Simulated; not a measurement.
Frequency calculation, with input and output: C₂H₄Br₂

The run: frequency calculation of C₂H₄Br₂, SMILES BrCCBr. Method and program: HF/STO-3G, RHF.

The geometry was optimised with HF/STO-3G. Figures and captions count atoms from 1; the log counts them from 0 in places.

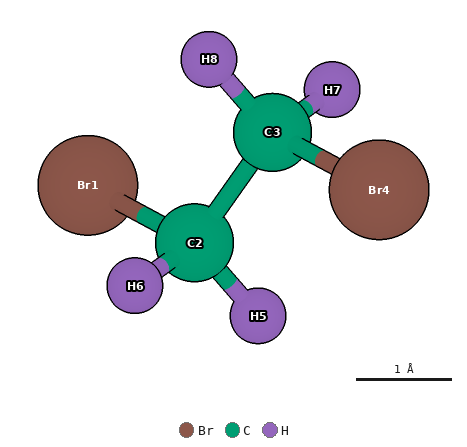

Fig. 1: The structure as given in the input (ball-and-stick view, seen at a tilt; atoms are numbered from 1 in the order of the input). Bond lengths as drawn: Br–C 1.92 Å, C–C 1.55 Å and C–H 1.09 Å.

Input
```yaml
crystal:
  periodic: [false, false, false]
  atoms:
    - {symbol: Br, position_ang: [2.115368, 0.866004, -0.358400]}
    - {symbol: C, position_ang: [0.688528, -0.346742, 0.049702]}
    - {symbol: C, position_ang: [-0.688525, 0.346747, -0.049702]}
    - {symbol: Br, position_ang: [-2.115366, -0.866000, 0.358397]}
    - {symbol: H, position_ang: [0.839100, -0.734185, 1.056454]}
    - {symbol: H, position_ang: [0.735170, -1.184426, -0.644879]}
    - {symbol: H, position_ang: [-0.735168, 1.184430, 0.644881]}
    - {symbol: H, position_ang: [-0.839097, 0.734192, -1.056453]}
basis:
  gaussian:
    orbitals: STO-3G
hamiltonian:
  xc: hf
phonons:
  temperatures:
    t_min: 298.15
    t_max: 298.15
    t_step: 1
```

Run on 1 thread of Intel Xeon @ 2.50GHz (Skylake/Cascade Lake), 32 GiB of memory available, shared host.

Launch command:
```bash
dft run in.yaml --threads 1 --pin off --max-ram 2610MiB --events-out events.jsonl --progress --plain --runs-dir runs
```

Output
```
Functional definition: HF
  name "HF"
  exchange = exact_x
  correlation = 0
588 factors; integrals over basis functions are off by at most 7.8e-6 eV
mean field evaluation 1: about -140584.5369 eV, gradient 2.4e1 eV
mean field evaluation 2: about -140584.6521 eV, gradient 2.4e1 eV
mean field evaluation 4: about -140587.1331 eV, gradient 1.5e0 eV
mean field evaluation 8: about -140587.1466 eV, gradient 3.9e-5 eV
mean field -140587.14660359 eV, -5166.4823442915 hartree, gradient 5.0e-5 eV, S^2 0.000000; 0 other end points of the search recorded, 0 dependent functions left out
the calculation of the forces begins
reference -140587.14660359 eV, -5166.4823442915 hartree; 43, 43 occupied and 7, 7 virtual orbitals, 588 factors
these checks for a lower state are left out or cut short: stability, starts, cluster_reference, orbital_swaps, neighbouring_geometries, increment
588 factors; integrals over basis functions are off by at most 7.8e-6 eV
mean field evaluation 16: about -140587.1466 eV, gradient 2.3e-6 eV
mean field -140587.14655647 eV, -5166.4823425596 hartree, gradient 2.3e-6 eV, S^2 0.000000; 0 other end points of the search recorded, 0 dependent functions left out
the calculation of the forces begins
reference -140587.14655647 eV, -5166.4823425596 hartree; 43, 43 occupied and 7, 7 virtual orbitals, 588 factors
these checks for a lower state are left out or cut short: stability, starts, cluster_reference, orbital_swaps, neighbouring_geometries, increment
588 factors; integrals over basis functions are off by at most 7.8e-6 eV
mean field -140587.14655672 eV, -5166.4823425689 hartree, gradient 2.4e-6 eV, S^2 0.000000; 0 other end points of the search recorded, 0 dependent functions left out
the calculation of the forces begins
reference -140587.14655672 eV, -5166.4823425689 hartree; 43, 43 occupied and 7, 7 virtual orbitals, 588 factors
these checks for a lower state are left out or cut short: stability, starts, cluster_reference, orbital_swaps, neighbouring_geometries, increment
588 factors; integrals over basis functions are off by at most 7.8e-6 eV
mean field evaluation 32: about -140587.1466 eV, gradient 2.3e-6 eV
mean field -140587.14657133 eV, -5166.4823431057 hartree, gradient 2.3e-6 eV, S^2 0.000000; 0 other end points of the search recorded, 0 dependent functions left out
the calculation of the forces begins
reference -140587.14657133 eV, -5166.4823431057 hartree; 43, 43 occupied and 7, 7 virtual orbitals, 588 factors
these checks for a lower state are left out or cut short: stability, starts, cluster_reference, orbital_swaps, neighbouring_geometries, increment
588 factors; integrals over basis functions are off by at most 7.8e-6 eV
mean field -140587.14657172 eV, -5166.4823431203 hartree, gradient 2.3e-6 eV, S^2 0.000000; 0 other end points of the search recorded, 0 dependent functions left out
the calculation of the forces begins
reference -140587.14657172 eV, -5166.4823431203 hartree; 43, 43 occupied and 7, 7 virtual orbitals, 588 factors
these checks for a lower state are left out or cut short: stability, starts, cluster_reference, orbital_swaps, neighbouring_geometries, increment
588 factors; integrals over basis functions are off by at most 7.8e-6 eV
mean field -140587.14639274 eV, -5166.4823365429 hartree, gradient 2.3e-6 eV, S^2 0.000000; 0 other end points of the search recorded, 0 dependent functions left out
the calculation of the forces begins
reference -140587.14639274 eV, -5166.4823365429 hartree; 43, 43 occupied and 7, 7 virtual orbitals, 588 factors
these checks for a lower state are left out or cut short: stability, starts, cluster_reference, orbital_swaps, neighbouring_geometries, increment
588 factors; integrals over basis functions are off by at most 7.8e-6 eV
mean field -140587.14639064 eV, -5166.4823364656 hartree, gradient 2.3e-6 eV, S^2 0.000000; 0 other end points of the search recorded, 0 dependent functions left out
the calculation of the forces begins
reference -140587.14639064 eV, -5166.4823364656 hartree; 43, 43 occupied and 7, 7 virtual orbitals, 588 factors
these checks for a lower state are left out or cut short: stability, starts, cluster_reference, orbital_swaps, neighbouring_geometries, increment
588 factors; integrals over basis functions are off by at most 7.8e-6 eV
mean field -140587.14639363 eV, -5166.4823365757 hartree, gradient 2.4e-6 eV, S^2 0.000000; 0 other end points of the search recorded, 0 dependent functions left out
the calculation of the forces begins
reference -140587.14639363 eV, -5166.4823365757 hartree; 43, 43 occupied and 7, 7 virtual orbitals, 588 factors
these checks for a lower state are left out or cut short: stability, starts, cluster_reference, orbital_swaps, neighbouring_geometries, increment
588 factors; integrals over basis functions are off by at most 7.8e-6 eV
mean field evaluation 64: about -140587.0335 eV, gradient 1.6e-1 eV
mean field -140587.14639355 eV, -5166.4823365725 hartree, gradient 2.3e-6 eV, S^2 0.000000; 0 other end points of the search recorded, 0 dependent functions left out
the calculation of the forces begins
reference -140587.14639355 eV, -5166.4823365725 hartree; 43, 43 occupied and 7, 7 virtual orbitals, 588 factors
these checks for a lower state are left out or cut short: stability, starts, cluster_reference, orbital_swaps, neighbouring_geometries, increment
588 factors; integrals over basis functions are off by at most 7.8e-6 eV
mean field -140587.14657833 eV, -5166.4823433630 hartree, gradient 2.3e-6 eV, S^2 0.000000; 0 other end points of the search recorded, 0 dependent functions left out
the calculation of the forces begins
reference -140587.14657833 eV, -5166.4823433630 hartree; 43, 43 occupied and 7, 7 virtual orbitals, 588 factors
these checks for a lower state are left out or cut short: stability, starts, cluster_reference, orbital_swaps, neighbouring_geometries, increment
588 factors; integrals over basis functions are off by at most 7.8e-6 eV
mean field -140587.14657833 eV, -5166.4823433630 hartree, gradient 2.3e-6 eV, S^2 0.000000; 0 other end points of the search recorded, 0 dependent functions left out
the calculation of the forces begins
reference -140587.14657833 eV, -5166.4823433630 hartree; 43, 43 occupied and 7, 7 virtual orbitals, 588 factors
these checks for a lower state are left out or cut short: stability, starts, cluster_reference, orbital_swaps, neighbouring_geometries, increment
588 factors; integrals over basis functions are off by at most 7.8e-6 eV
mean field -140587.14656745 eV, -5166.4823429634 hartree, gradient 2.3e-6 eV, S^2 0.000000; 0 other end points of the search recorded, 0 dependent functions left out
the calculation of the forces begins
reference -140587.14656745 eV, -5166.4823429634 hartree; 43, 43 occupied and 7, 7 virtual orbitals, 588 factors
these checks for a lower state are left out or cut short: stability, starts, cluster_reference, orbital_swaps, neighbouring_geometries, increment
588 factors; integrals over basis functions are off by at most 7.8e-6 eV
mean field evaluation 96: about -140587.1466 eV, gradient 1.1e-4 eV
mean field -140587.14656773 eV, -5166.4823429734 hartree, gradient 2.3e-6 eV, S^2 0.000000; 0 other end points of the search recorded, 0 dependent functions left out
the calculation of the forces begins
reference -140587.14656773 eV, -5166.4823429734 hartree; 43, 43 occupied and 7, 7 virtual orbitals, 588 factors
these checks for a lower state are left out or cut short: stability, starts, cluster_reference, orbital_swaps, neighbouring_geometries, increment
588 factors; integrals over basis functions are off by at most 7.8e-6 eV
mean field -140587.14647801 eV, -5166.4823396765 hartree, gradient 2.4e-6 eV, S^2 0.000000; 0 other end points of the search recorded, 0 dependent functions left out
the calculation of the forces begins
reference -140587.14647801 eV, -5166.4823396765 hartree; 43, 43 occupied and 7, 7 virtual orbitals, 588 factors
these checks for a lower state are left out or cut short: stability, starts, cluster_reference, orbital_swaps, neighbouring_geometries, increment
588 factors; integrals over basis functions are off by at most 7.8e-6 eV
mean field -140587.14647556 eV, -5166.4823395864 hartree, gradient 2.4e-6 eV, S^2 0.000000; 0 other end points of the search recorded, 0 dependent functions left out
the calculation of the forces begins
reference -140587.14647556 eV, -5166.4823395864 hartree; 43, 43 occupied and 7, 7 virtual orbitals, 588 factors
Total energy: -140587.14660359 eV, -5166.4823442915 hartree
Atom 0 at     2.115368     0.866004    -0.358400 Å, force    -0.000124    -0.000076     0.000028 eV/Å
Atom 1 at     0.688528    -0.346742     0.049702 Å, force     0.000017     0.000409    -0.000109 eV/Å
Atom 2 at    -0.688525     0.346747    -0.049702 Å, force    -0.000017    -0.000409     0.000109 eV/Å
Atom 3 at    -2.115366    -0.866000     0.358397 Å, force     0.000124     0.000076    -0.000028 eV/Å
Atom 4 at     0.839100    -0.734185     1.056454 Å, force     0.000011    -0.000071     0.000323 eV/Å
Atom 5 at     0.735170    -1.184426    -0.644879 Å, force    -0.000024    -0.000221    -0.000245 eV/Å
Atom 6 at    -0.735168     1.184430     0.644881 Å, force     0.000024     0.000221     0.000245 eV/Å
Atom 7 at    -0.839097     0.734192    -1.056453 Å, force    -0.000011     0.000071    -0.000323 eV/Å
Dipole moment:     0.000000    -0.000000     0.000000 e Å
Vibrations: 101.74 205.94 225.34 830.42 861.15 897.56 1125.07 1217.15 1345.63 1474.28 1528.58 1604.66 1794.11 1800.90 3607.91 3610.19 3726.34 3736.69 cm⁻¹, zero-point energy 1.840774 eV
```

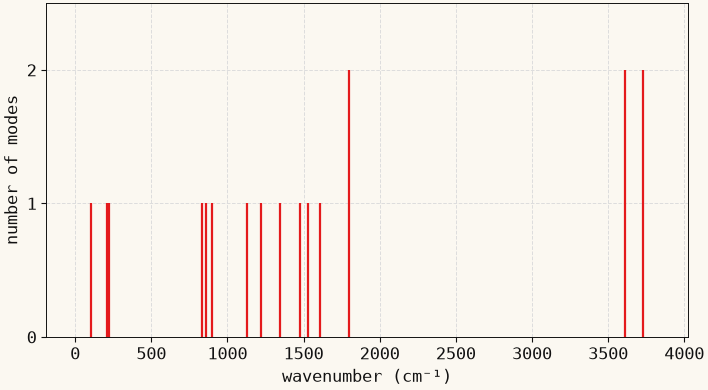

Fig. 2: Harmonic vibrational wavenumbers from the force constants; neighbouring modes closer than 17 cm⁻¹ are counted in one stick. 18 modes from 102 to 3737 cm⁻¹, none imaginary.

Summary

```tsv
quantity	value
outcome	converged
total energy	−5166.482344 hartree
basis functions	50
largest force	0.000 eV/Å
zero-point energy	0.067647 hartree
dipole moment	0.00 D
wavenumbers, lowest and highest	102 and 3737 cm⁻¹
wall time	25 s
peak memory	0.13 GiB
```
